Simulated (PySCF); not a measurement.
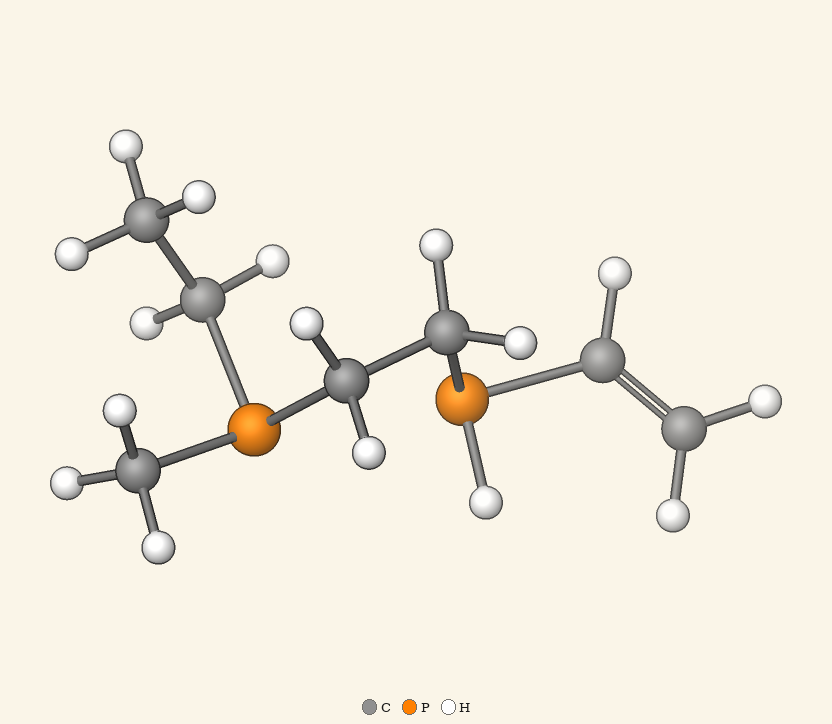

Computed geometry: GFN2-xTB optimisation. No frequency run is at hand to confirm it as a minimum. Properties computed with PBE0/pcSseg-1, gas phase (PySCF 2.14.0).

What does the calculation give?

The species is C₇H₁₆P₂ (`C=CPCCP(C)CC`).
- dipole moment: 1.87 D
- HOMO energy (Kohn–Sham orbital): −5.69 eV
- LUMO energy (Kohn–Sham orbital): −0.03 eV
- HOMO–LUMO gap: 5.66 eV

The geometry is semi-empirical. Around P such bond lengths and angles can be off by a tenth of an ångström or more and by several degrees, and values that hang on the shape move with them.

Time and hardware: the PBE0/pcSseg-1 NMR shielding run behind this (25 atoms in its input) needed 73 s (wall time) on one thread of Arm Neoverse V1, with a peak memory of 1.2 GiB. The host was shared with other jobs.
